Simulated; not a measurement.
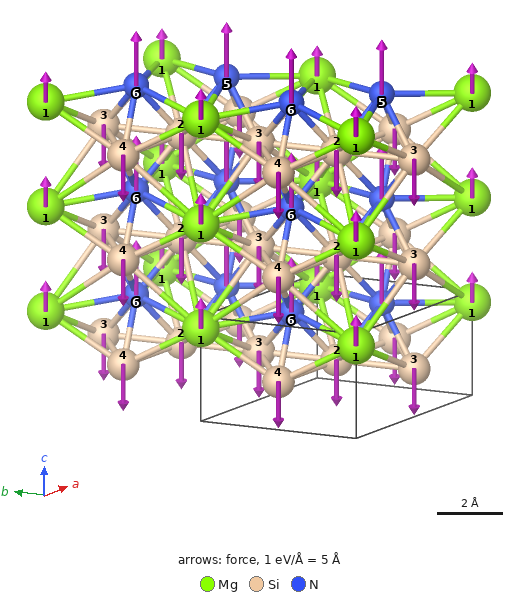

Starting geometry of solid MgSi3N2 (a generated structure, set up in P6mm) (coarse preliminary run) with the computed forces as purple arrows. The picture is a ball-and-stick view of the cell of the calculation, repeated 1 × 2 × 3 with one cell outlined, seen from a free direction.

Theory: DFT PBE, scalar-relativistic, plane waves, PAW. (plane-wave cutoff 420 eV; k-point mesh 6 × 6 × 6; occupations gaussian; smearing width 0.1 eV; no spin polarisation; cell and atoms relaxed; force threshold 0.04 eV/Å; at most 70 steps)

### What follows when this structure is relaxed?

It isn't relaxed: the largest force vector, on N atoms, is 0.37 eV/Å. The final displacements follow the starting forces only in part (cosine between the two patterns 0.59). The energy falls by 450 meV per atom in 17 accepted moves (20 points after the start). The largest force component goes from 0.37 to 0.0096 eV/Å. Pressure: −5.94 GPa at the start and 0.04 GPa at the end. The line search rejected the trial step at point 14 of the run, counted from 0. At 2 points the geometry stayed and the basis and grid were re-selected for the new cell (energy shift of 12.6 meV per atom at most each time). The largest moves relative to the cell, 0.82 Å, are those of Mg1, N5 and N6. Mg1 goes along −c. Largest moves by element: Mg 0.82 Å, N 0.82 Å, Si 0.27 Å. Cell: a = b 5.027 → 5.197 Å (+3.4 %), c 3.531 → 4.256 Å (+20.6 %). Volume +28.9 %. Some distances before and after: Si2–N5 2.295 → 3.570 Å, Mg1–Si2 3.221 → 3.954 Å, Mg1–N5 2.914 → 3.586 Å, Si2–N5 (another image) 2.275 → 1.812 Å. Among the angles between lasting bonds that change: Si2–N5–Si3 67.1° → 91.6°, Si2–Mg1–Si2 117.8° → 127.7°, Si2–Mg1–Si3 95.7° → 102.0°. The space group stays P6mm (No. 183).

Time and hardware: the PBE cell relaxation behind this (6 atoms in its input) took 3.2 min of wall time on one thread of AMD EPYC (Zen 3), with a peak memory of 0.38 GiB. The command was `dft run input.yaml --threads 1 --pin off --max-ram 2560MiB --backend cpu --events-out ev --progress --plain --runs-dir out`. The host was shared, and the program was a development build.
